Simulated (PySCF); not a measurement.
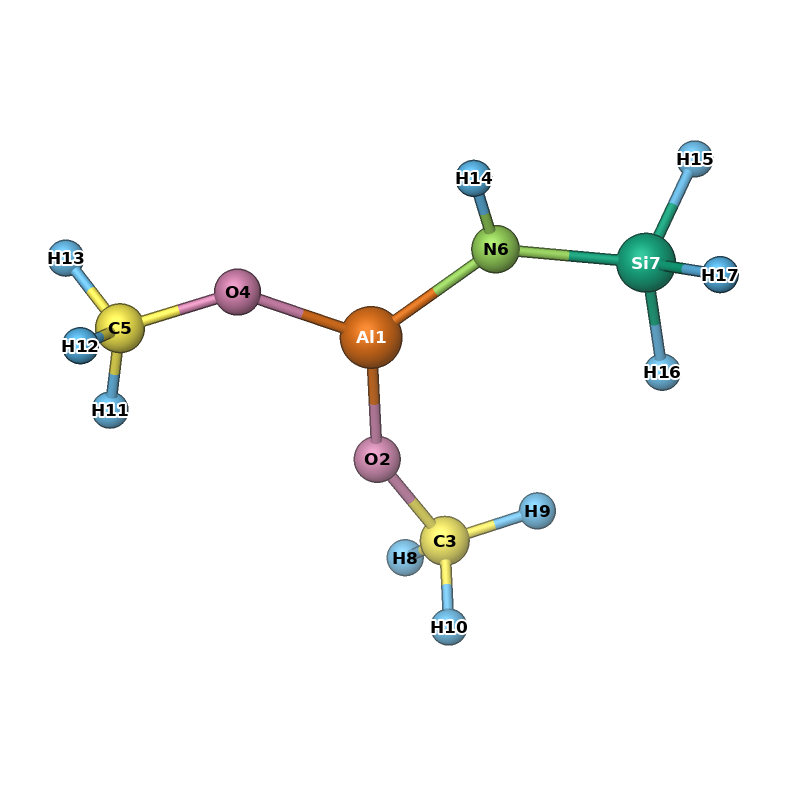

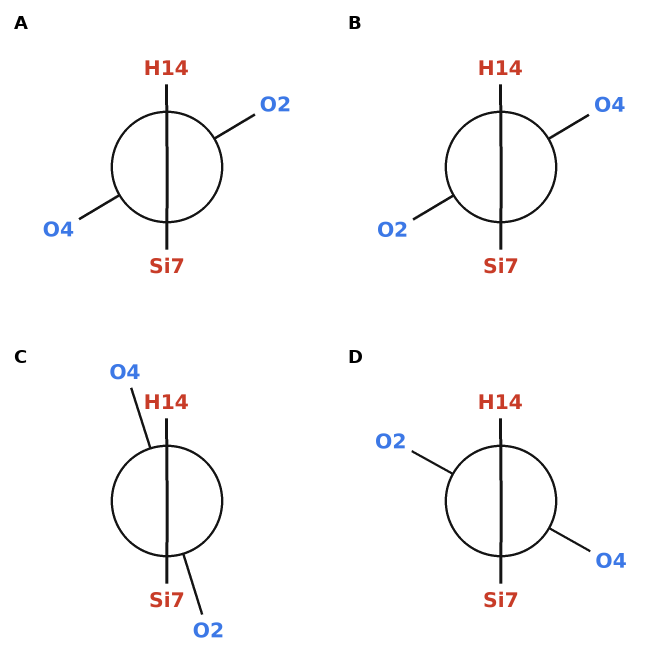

Atoms fade into the background with distance from the viewer. Bonds that would overlap in a projection are set slightly apart. Computed geometry: PBE0-D3(BJ)/def2-SVP optimisation. No frequency run is at hand to confirm it as a minimum.

Q: Which Newman projection shows the view along N6–Al1, with N6 in front?

A: C. The torsion angle Si7–N6–Al1–O2 is −1°, synperiplanar (eclipsed).

Timing: the PBE0-D3(BJ)/def2-SVP geometry optimisation behind this (17 atoms in its input) took 7.6 min on one thread of Intel Xeon at 2.5 GHz, with a peak memory of 0.59 GiB. The host was shared with other jobs, which can slow a run.
